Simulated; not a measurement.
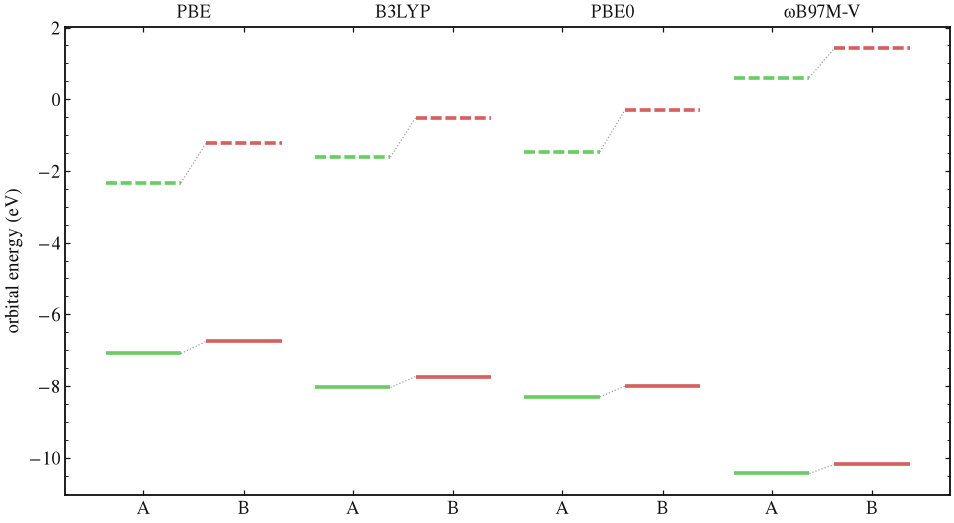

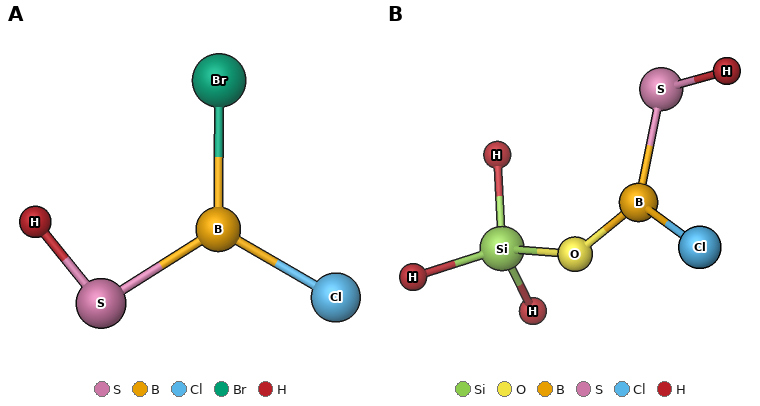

One change: A, BHSBrCl (SMILES SB(Cl)Br), becomes B, BSiH₄SOCl (SMILES [SiH3]OB(S)Cl). Br on B is replaced by SiH₃O (bound through O). HOMO (solid) and LUMO (dashed) computed in def2-TZVPP at PBE0-D4/def2-TZVP geometries, both minima by their frequencies, gas phase. Empty levels above zero depend strongly on the basis.

### What does the change do to HOMO and LUMO?

PBE: the HOMO rises by 0.34 eV, the LUMO rises by 1.11 eV, and the separation goes from 4.76 to 5.53 eV. B3LYP: the HOMO rises by 0.30 eV, the LUMO rises by 1.09 eV, and the separation goes from 6.43 to 7.22 eV. PBE0: the HOMO rises by 0.31 eV, the LUMO rises by 1.17 eV, and the separation goes from 6.84 to 7.70 eV. ωB97M-V: the HOMO rises by 0.25 eV, the LUMO rises by 0.82 eV, and the separation goes from 11.04 to 11.61 eV.

### Do the functionals agree on the effect?

They agree on the direction for both levels; the HOMO shift lies between 0.25 and 0.34 eV and the LUMO shift between 0.82 and 1.17 eV, while the separations themselves differ by up to 6.3 eV between functionals.

Caveats: one conformer of each flexible molecule.
